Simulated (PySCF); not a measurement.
## NMR shielding calculation, with input and output: C7H8ClN

C7H8ClN (4-chloro-n-methylaniline), SMILES CNc1ccc(Cl)cc1, computed with GIAO PBE0/3-21G NMR shielding, non-relativistic, gas phase (PySCF 2.14.0).

The run did not end well. The geometry comes from this level: GFN2-xTB.

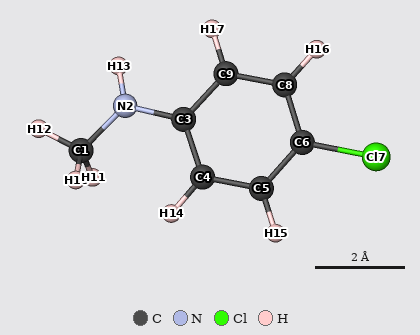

The input geometry (ball-and-stick view, seen at a tilt; atoms are numbered from 1 in the order of the input). Bond lengths as drawn: C–C 1.38 to 1.40 Å, C–Cl 1.73 Å, C–H 1.08 to 1.10 Å, C–N 1.37 to 1.44 Å and H–N 1.01 Å.

The input:
```
{"job": {"kind": "nmr", "xc": "PBE0", "basis": "3-21G", "pop": false, "scf": {"max_cycle": 8, "guess": "random"}}, "charge": 0, "multiplicity": 1}
C      2.666733     0.076781    -0.084984
N      1.553158    -0.805689     0.156358
C      0.260690    -0.354635     0.269793
C     -0.050447     0.992236     0.476493
C     -1.360932     1.396500     0.644134
C     -2.382420     0.463670     0.609407
Cl    -4.026396     0.974529     0.813962
C     -2.099199    -0.877765     0.405467
C     -0.791417    -1.277853     0.234757
H      2.777907     0.767821     0.751734
H      2.553045     0.659108    -1.007785
H      3.574706    -0.517492    -0.157475
H      1.644103    -1.733978    -0.225976
H      0.731106     1.733813     0.505156
H     -1.588401     2.439574     0.799536
H     -2.898725    -1.601382     0.376763
H     -0.570510    -2.323209     0.072211
```

The first line tells a small driver script what to run in PySCF; the rest is the geometry in Å.

Hardware: 1 CPU thread, shared host.

Command:
```bash
OMP_NUM_THREADS=1 python <driver script> task.json out
```

What the program printed:
```
start from random orthonormal orbitals
final grid: 144176 points
cycle   1  E = -718.5082809298  dE = -3.362e+02  |g| = 8.546e+00  |ddm| = 5.596e+02
cycle   2  E = -607.0805548301  dE =  1.114e+02  |g| = 1.379e+01  |ddm| = 8.249e+01
cycle   3  E = -733.7472618677  dE = -1.267e+02  |g| = 9.147e+00  |ddm| = 6.839e+01
cycle   4  E = -768.6720811843  dE = -3.492e+01  |g| = 5.154e+00  |ddm| = 5.569e+01
cycle   5  E = -779.5443232030  dE = -1.087e+01  |g| = 2.980e+00  |ddm| = 1.997e+01
cycle   6  E = -781.5878837731  dE = -2.044e+00  |g| = 1.107e+00  |ddm| = 5.092e+00
cycle   7  E = -781.8869428811  dE = -2.991e-01  |g| = 4.885e-01  |ddm| = 1.831e+00
cycle   8  E = -781.9437903834  dE = -5.685e-02  |g| = 2.403e-01  |ddm| = 6.910e-01
SCF not converged, last energy = -781.9437903834
```

What the run reported:

| quantity | value |
| --- | --- |
| outcome | not converged |
| total energy | −781.943790 hartree |
| HOMO | −5.96 eV |
| LUMO | −0.03 eV |
| dipole moment | 1.92 D |
| wall time | 5.8 s |
| peak memory | 0.56 GiB |

Some settings of this run were drawn to be unusual or wrong. The run did not converge. At least one of its steps failed, so the values that rest on that step are not results.

Hardware: one thread of Arm Neoverse V1. The machine was shared with other jobs.
